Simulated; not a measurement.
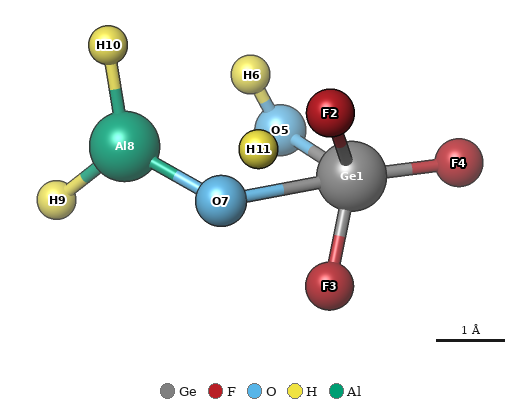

Figure 1. The input geometry (ball-and-stick view, seen at a tilt; atoms are numbered from 1 in the order of the input). Sticks mark near contacts. Bond lengths as drawn: Al–H 1.56 Å, Al–O 1.78 Å, F–Ge 1.68 to 2.03 Å, Ge–O 1.77 to 2.07 Å and H–O 1.01 Å.

## Geometry relaxation, with input and output: AlGeH₄O₂F₃ (part 1 of 2)

- system: AlGeH₄O₂F₃
- method: RHF/def2-SVP

The input holds or restrains some coordinates. It belongs to a series of runs on one base structure; here: pulled along the bonds that form and break, towards end A. Figures and captions count atoms from 1; the log counts them from 0 in places.

## The input
```yaml
crystal:
  periodic: [false, false, false]
  atoms:
    - { symbol: Ge, position_ang: [0.0, 0.0, 0.0] }
    - { symbol: F, position_ang: [0.0, 0.0, 2.03] }
    - { symbol: F, position_ang: [1.5842, 0.0, -0.5594] }
    - { symbol: F, position_ang: [-0.7913, 1.3709, -0.5594] }
    - { symbol: O, position_ang: [-0.8337, -1.4443, -0.5894] }
    - { symbol: H, position_ang: [-1.2883, -1.91, 0.183] }
    - { symbol: O, position_ang: [1.0804, -1.6406, 0.6527] }
    - { symbol: Al, position_ang: [0.4764, -3.3147, 0.6824] }
    - { symbol: H, position_ang: [1.0732, -4.3766, -0.2922] }
    - { symbol: H, position_ang: [-0.6497, -3.7201, 1.683] }
    - { symbol: H, position_ang: [0.6544, -0.9938, 1.7453] }
basis:
  gaussian: { orbitals: def2-SVP }
hamiltonian:
  xc: hf
relax:
  f_tol: 0.15
  max_steps: 25
  restrain:
    - { distance: [0, 6], at: 2.97, k: 30.0 }
    - { distance: [10, 1], at: 2.12, k: 30.0 }
    - { distance: [0, 1], at: 1.68, k: 30.0 }
    - { distance: [10, 6], at: 1.01, k: 30.0 }
output:
  orbitals: {}
```

Launch command:
```bash
dft run input.yaml --threads 4 --pin off --max-ram 5120MiB --backend cpu --events-out ev --progress --plain --runs-dir out
```

## Log
```
The last accepted step is kept in [file] (removed where the run ends without a failure and the disk answers)
Engine: dft, aarch64-unknown-linux-gnu
Functional definition: HF
  exchange = exact_x
  correlation = 0
1421 factors; integrals over basis functions are off by at most 2.8e-4 eV
mean field evaluation 1: about -75286.2663 eV, gradient 6.0e1 eV
mean field evaluation 2: about -75286.3539 eV, gradient 6.0e1 eV
mean field evaluation 4: about -75292.9594 eV, gradient 4.2e0 eV
mean field evaluation 8: about -75293.0205 eV, gradient 5.3e-1 eV
mean field -75293.02148464 eV, -2766.9675041175 hartree, gradient 2.8e-5 eV, S^2 0.000000; 0 other end points of the search recorded, 0 dependent functions left out
the calculation of the forces begins
reference -75293.02148464 eV, -2766.9675041175 hartree; 46, 46 occupied and 94, 94 virtual orbitals, 1421 factors
relax step   1: F+E_penalty+E_count = -75293.02148464 eV  Δ(F+E_penalty+E_count) = +0.000e0 eV  max|allowed force component| = 7.005e0 eV/Å  E_restraint = 27.66985679 eV  max|allowed force component, restraints' pulls added| = 2.828e1 eV/Å  Δτ_max = 0.0000 Å  (37 SCF iters, accepted)
  distance Ge 0 - O 6 = 2.0700 Å
  distance H 10 - F 1 = 1.2235 Å
  distance Ge 0 - F 1 = 2.0300 Å
  distance H 10 - O 6 = 1.3393 Å
these checks for a lower state are left out or cut short: starts, cluster_reference, orbital_swaps, neighbouring_geometries, increment
1421 factors; integrals over basis functions are off by at most 4.7e-4 eV
mean field evaluation 16: about -75294.6162 eV, gradient 6.8e-3 eV
mean field -75294.75103266 eV, -2767.0310638348 hartree, gradient 5.8e-5 eV, S^2 0.000000; 0 other end points of the search recorded, 0 dependent functions left out
[... from here on the field's lines of each further geometry are left out, up to the last ...]
relax step   2: F+E_penalty+E_count = -75294.75103266 eV  Δ(F+E_penalty+E_count) = -1.730e0 eV  max|allowed force component| = 6.095e0 eV/Å  E_restraint = 13.75990489 eV  max|allowed force component, restraints' pulls added| = 2.157e1 eV/Å  Δτ_max = 0.1948 Å  (42 SCF iters, accepted)
relax step   3: F+E_penalty+E_count = -75296.03961803 eV  Δ(F+E_penalty+E_count) = -1.289e0 eV  max|allowed force component| = 5.854e0 eV/Å  E_restraint = 4.87233861 eV  max|allowed force component, restraints' pulls added| = 9.343e0 eV/Å  Δτ_max = 0.1947 Å  (33 SCF iters, accepted)
relax step   4: F+E_penalty+E_count = -75296.73707542 eV  Δ(F+E_penalty+E_count) = -6.975e-1 eV  max|allowed force component| = 4.383e0 eV/Å  E_restraint = 0.86356211 eV  max|allowed force component, restraints' pulls added| = 5.252e0 eV/Å  Δτ_max = 0.1909 Å  (33 SCF iters, accepted)
relax step   5: F+E_penalty+E_count = -75297.35284794 eV  Δ(F+E_penalty+E_count) = -6.158e-1 eV  max|allowed force component| = 1.678e0 eV/Å  E_restraint = 0.05212979 eV  max|allowed force component, restraints' pulls added| = 1.170e0 eV/Å  Δτ_max = 0.1918 Å  (33 SCF iters, accepted)
relax step   6: F+E_penalty+E_count = -75297.58481195 eV  Δ(F+E_penalty+E_count) = -2.320e-1 eV  max|allowed force component| = 8.962e-1 eV/Å  E_restraint = 0.04423850 eV  max|allowed force component, restraints' pulls added| = 8.488e-1 eV/Å  Δτ_max = 0.1935 Å  (33 SCF iters, accepted)
relax step   7: F+E_penalty+E_count = -75297.67138217 eV  Δ(F+E_penalty+E_count) = -8.657e-2 eV  max|allowed force component| = 1.046e0 eV/Å  E_restraint = 0.03180022 eV  max|allowed force component, restraints' pulls added| = 8.836e-1 eV/Å  Δτ_max = 0.1416 Å  (34 SCF iters, accepted)
relax step   8: F+E_penalty+E_count = -75297.77738987 eV  Δ(F+E_penalty+E_count) = -1.060e-1 eV  max|allowed force component| = 1.100e0 eV/Å  E_restraint = 0.03103422 eV  max|allowed force component, restraints' pulls added| = 1.100e0 eV/Å  Δτ_max = 0.1946 Å  (33 SCF iters, accepted)
relax step   9: F+E_penalty+E_count = -75297.79303539 eV  Δ(F+E_penalty+E_count) = -1.565e-2 eV  max|allowed force component| = 2.863e0 eV/Å  E_restraint = 0.02379636 eV  max|allowed force component, restraints' pulls added| = 2.863e0 eV/Å  Δτ_max = 0.1447 Å  (33 SCF iters, accepted)
relax step  10: F+E_penalty+E_count = -75297.95866497 eV  Δ(F+E_penalty+E_count) = -1.656e-1 eV  max|allowed force component| = 1.339e0 eV/Å  E_restraint = 0.03238766 eV  max|allowed force component, restraints' pulls added| = 4.097e-1 eV/Å  Δτ_max = 0.2000 Å  (33 SCF iters, accepted)
relax step  11: F+E_penalty+E_count = -75298.01101589 eV  Δ(F+E_penalty+E_count) = -5.235e-2 eV  max|allowed force component| = 1.165e0 eV/Å  E_restraint = 0.03484010 eV  max|allowed force component, restraints' pulls added| = 2.481e-1 eV/Å  Δτ_max = 0.1998 Å  (33 SCF iters, accepted)
relax step  12: F+E_penalty+E_count = -75298.02579383 eV  Δ(F+E_penalty+E_count) = -1.478e-2 eV  max|allowed force component| = 1.169e0 eV/Å  E_restraint = 0.03510127 eV  max|allowed force component, restraints' pulls added| = 2.507e-1 eV/Å  Δτ_max = 0.1997 Å  (34 SCF iters, accepted)
relax step  13: F+E_penalty+E_count = -75298.03097337 eV  Δ(F+E_penalty+E_count) = -5.180e-3 eV  max|allowed force component| = 1.218e0 eV/Å  E_restraint = 0.03417347 eV  max|allowed force component, restraints' pulls added| = 1.841e-1 eV/Å  Δτ_max = 0.1167 Å  (34 SCF iters, accepted)
the calculation of the forces begins
reference -75298.03618275 eV, -2767.1517908742 hartree; 46, 46 occupied and 94, 94 virtual orbitals, 1422 factors
relax step  14: F+E_penalty+E_count = -75298.03618275 eV  Δ(F+E_penalty+E_count) = -5.209e-3 eV  max|allowed force component| = 1.202e0 eV/Å  E_restraint = 0.03508929 eV  max|allowed force component, restraints' pulls added| = 1.455e-1 eV/Å  Δτ_max = 0.0646 Å  (35 SCF iters, accepted)
```

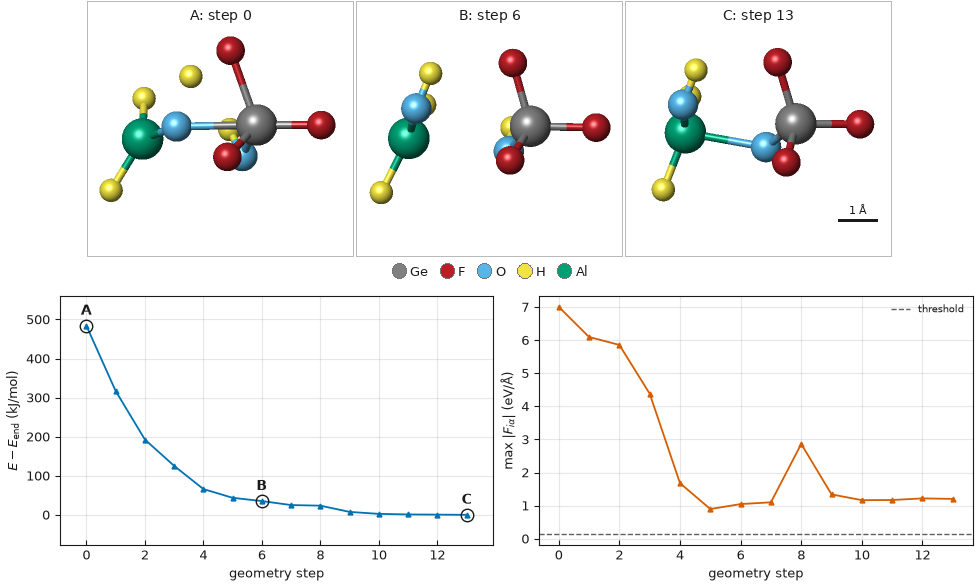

Figure 2. Frames of the restrained relaxation (ball-and-stick view, seen at a tilt) above the curves, on which the letters mark them (the first geometry is step 0 here and step 1 in the log).

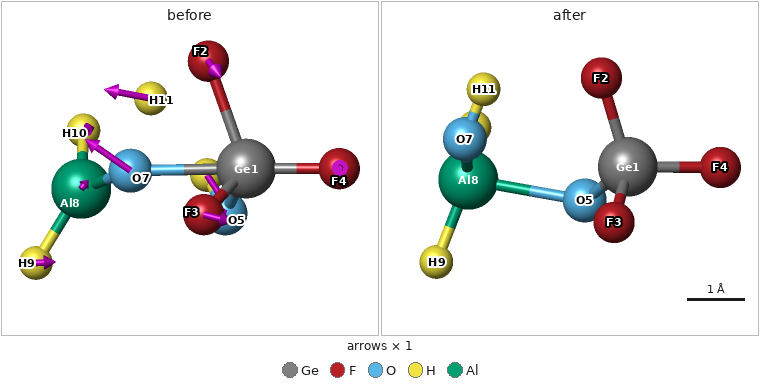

Figure 3. Before (left) and after (right) the restrained relaxation, at one scale (ball-and-stick view, seen at a tilt). The pink arrows give the displacements, at true length. The largest move after the best rigid fit is that of O7, 0.99 Å. Largest moves by element: O 0.99 Å, H 0.96 Å, F 0.59 Å, Al 0.21 Å, Ge 0.04 Å. Distances before and after: Ge1–O7 2.070 → 2.953 Å, O5–Al8 2.614 → 2.130 Å, O7–H11 1.339 → 0.967 Å, Ge1–F2 2.030 → 1.681 Å. New bonds form: O7–H11 (1.34 → 0.97 Å). Bonds break: Ge1–O7 (2.07 → 2.95 Å). Among the angles that change: Ge1–O5–H6 109.5° → 117.7°, F4–Ge1–O5 109.5° → 104.8°, O7–Al8–H9 120.0° → 116.1°. The energy falls by 483.8 kJ/mol in 13 geometry steps. Largest force component: 7 eV/Å at the start, 1.2 eV/Å at the end. (Atoms are counted from 1 in the order of the input.)

```
  distance Ge 0 - O 6 = 2.9529 Å
  distance H 10 - F 1 = 2.1345 Å
  distance Ge 0 - F 1 = 1.6815 Å
  distance H 10 - O 6 = 0.9672 Å
1422 factors; integrals over basis functions are off by at most 6.7e-4 eV
mean field -75298.03618275 eV, -2767.1517908742 hartree, gradient 4.5e-5 eV, S^2 0.000000; 1 other end points of the search recorded, 0 dependent functions left out
the calculation of the forces begins
reference -75298.03618275 eV, -2767.1517908742 hartree; 46, 46 occupied and 94, 94 virtual orbitals, 1422 factors
Total energy: -75298.03618275 eV, -2767.1517908742 hartree
Atom 0 at    -0.017577     0.041802     0.041549 Å, force     0.223357    -0.368600     0.135627 eV/Å
Atom 1 at     0.258293     0.305092     1.679231 Å, force    -0.206504     0.349481    -0.044183 eV/Å
Atom 2 at     1.326864     0.412480    -0.882161 Å, force     0.027848     0.000769     0.008866 eV/Å
Atom 3 at    -1.272522     1.049729    -0.460047 Å, force    -0.000243     0.008255     0.024015 eV/Å
Atom 4 at    -0.610382    -1.584171    -0.233923 Å, force     0.034656    -0.023040     0.057719 eV/Å
Atom 5 at    -1.429481    -1.681321    -0.708642 Å, force    -0.010841    -0.017560    -0.011036 eV/Å
Atom 6 at     1.487083    -2.100216     1.408045 Å, force    -0.488177     1.201928     0.794635 eV/Å
Atom 7 at     0.332375    -3.211266     0.766340 Å, force    -0.077783    -0.066523    -0.145501 eV/Å
Atom 8 at     0.817417    -4.091237    -0.449895 Å, force    -0.000277    -0.007037     0.003128 eV/Å
Atom 9 at    -0.884033    -3.669363     1.672521 Å, force    -0.014119     0.003328     0.023400 eV/Å
Atom 10 at     1.297561    -1.500729     2.142981 Å, force     0.512082    -1.081001    -0.846670 eV/Å
Dipole moment:    -0.628798     0.323687    -0.210586 e Å
```

## Trajectory as extended XYZ (Å, eV, eV/Å), 14 frames, from step=1 to step=14
```
11
Properties=species:S:1:pos:R:3:forces:R:3 step=1 energy=-75293.02149
Ge    0.0000    0.0000    0.0000    2.1113  -4.1748   0.8350
F     0.0000    0.0000    2.0300   -0.2065   0.2373  -2.5658
F     1.5842    0.0000   -0.5594    0.3896   3.7241  -1.9355
F    -0.7913    1.3709   -0.5594    0.0008   0.1800   0.6508
O    -0.8337   -1.4443   -0.5894   -3.8056  -0.3047   1.7024
H    -1.2883   -1.9100    0.1830    0.6137   1.6905  -2.5060
O     1.0804   -1.6406    0.6527   -1.7812  -1.1013   7.0051
Al    0.4764   -3.3147    0.6824    1.3532   1.3217  -0.8323
H     1.0732   -4.3766   -0.2922    0.1144  -0.0985  -0.0415
H    -0.6497   -3.7201    1.6830   -0.3297   0.1880   0.2024
H     0.6544   -0.9938    1.7453    1.5401  -1.6623  -2.5146
11
Properties=species:S:1:pos:R:3:forces:R:3 step=2 energy=-75294.75103
Ge   -0.0429    0.0621    0.0180    2.5100  -4.4261   1.9272
F    -0.0679    0.1025    1.9573   -0.4880   0.6352  -3.6962
F     1.5652    0.0367   -0.5664   -1.1104   2.1316  -0.5206
F    -0.8057    1.3960   -0.5616   -0.7029   1.3187  -0.1031
O    -0.8592   -1.4261   -0.5766   -1.4794   0.6713   1.7614
H    -1.2899   -1.8984    0.1690    0.0470   1.1874  -1.4996
O     1.1622   -1.7517    0.7903   -2.2009   2.1295   6.0950
Al    0.4787   -3.3305    0.6775    0.8365   0.0309  -0.2756
H     1.0755   -4.3793   -0.2939    0.1193  -0.1534  -0.2263
H    -0.6530   -3.7183    1.6847   -0.3532   0.1591   0.0633
H     0.7427   -1.1222    1.6776    2.8219  -3.6841  -3.5255
11
Properties=species:S:1:pos:R:3:forces:R:3 step=3 energy=-75296.03962
Ge   -0.0948    0.1354    0.0394    3.5434  -5.8543   2.0058
F    -0.1402    0.2091    1.8692   -0.2481   0.2843  -3.3217
F     1.5387    0.0502   -0.5607   -2.0018   1.5934   0.2048
F    -0.8226    1.4262   -0.5722   -1.6185   2.8711  -1.0542
O    -0.8582   -1.4105   -0.5561   -0.4340   1.3840   1.5073
H    -1.2933   -1.8883    0.1604   -0.3061   0.8280  -0.7821
O     1.2220   -1.8359    0.9001   -0.7400   1.4509   3.0519
Al    0.4840   -3.3401    0.6776    0.4056  -0.7450  -0.1923
H     1.0764   -4.3808   -0.2980    0.1145  -0.1738  -0.3119
H    -0.6573   -3.7168    1.6839   -0.3706   0.1354  -0.0236
H     0.8508   -1.2777    1.6323    1.6554  -1.7740  -1.0839
```

Time and hardware: a run of the calculation behind this (11 atoms in its input) took 30 s of wall time on 4 threads of Arm Neoverse V1, with a peak memory of 0.39 GiB. The host was shared with other jobs. The program was a development build.
